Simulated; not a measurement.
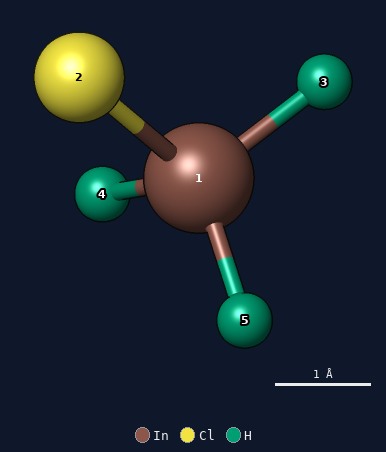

Figure 1. The structure as given in the input (ball-and-stick view, seen at a tilt; atoms are numbered from 1 in the order of the input). Sticks mark near contacts.

# Single-point calculation of InH3Cl

System: InH3Cl, multiplicity 2.
Method: wB97X/STO-3G, UKS.

The run did not end well. The geometry comes from this level: GFN2-xTB.

## The input
```yaml
crystal:
  periodic: [false, false, false]
  atoms:
    - {symbol: In, position_ang: [-0.002150, 0.000620, -0.175700]}
    - {symbol: Cl, position_ang: [0.012800, -0.020350, 2.163640]}
    - {symbol: H, position_ang: [1.620790, 0.013380, -0.670930]}
    - {symbol: H, position_ang: [-0.818090, 1.410990, -0.645940]}
    - {symbol: H, position_ang: [-0.813350, -1.404640, -0.671060]}
basis:
  gaussian:
    orbitals: STO-3G
magnetization:
  spin_polarized: true
  initial_magnetization: 1
hamiltonian:
  xc: {name: wB97X}
accuracy: high
```

Launched with:
```bash
dft run job.yaml --threads 1 --pin off --max-ram 2610MiB --events-out events.jsonl --progress --plain --runs-dir runs
```

## Output
```
Functional definition: wB97X
  name "wB97X"
  parameter omega = 0.3/bohr
  parameter cx = 0.157706
  parameter cx1 = 0.726479
  parameter cx2 = 1.04760
  parameter cx3 = -5.70635
  parameter cx4 = 13.2794
  parameter css1 = -4.33879
  parameter css2 = 18.2308
  parameter css3 = -31.7430
  parameter css4 = 17.2901
  parameter cos1 = 2.37031
  parameter cos2 = -11.3995
  parameter cos3 = 6.58405
  parameter cos4 = -3.78132
  exchange = spin_sum(e_x_unif_sr(omega)*poly(b97_u_x, 1 - cx, cx1, cx2, cx3, cx4)) + cx*exact_x_sr(omega)
      + exact_x_lr(omega)
  correlation = spin_sum(e_c_pw_same_spin*poly(b97_u_same, 1, css1, css2, css3, css4))
      + integral(e_c_pw_opposite_spin*poly(b97_u_opposite, 1, cos1, cos2, cos3, cos4))
718 factors; integrals over basis functions are off by at most 4.0e-9 eV
163 factors; integrals over basis functions are off by at most 7.4e-10 eV
mean field evaluation 1: about -167129.4835 eV, gradient 1.4e1 eV
mean field evaluation 2: about -167131.4023 eV, gradient 5.7e0 eV
mean field evaluation 4: about -167131.6869 eV, gradient 4.0e-1 eV
mean field evaluation 8: about -167131.6144 eV, gradient 3.4e-2 eV
mean field evaluation 16: about -167131.6145 eV, gradient 4.8e-4 eV
mean field evaluation 32: about -167131.6145 eV, gradient 9.8e-6 eV
```

## What the run reported

| quantity | value |
| --- | --- |
| outcome | stopped at the time limit |
| hardware | 1 thread of Arm Neoverse V1, 24 GiB of memory available, shared host |
| wall time | 92 s |
| peak memory | 0.53 GiB |

The run was cut off by its time limit, so the output is incomplete.
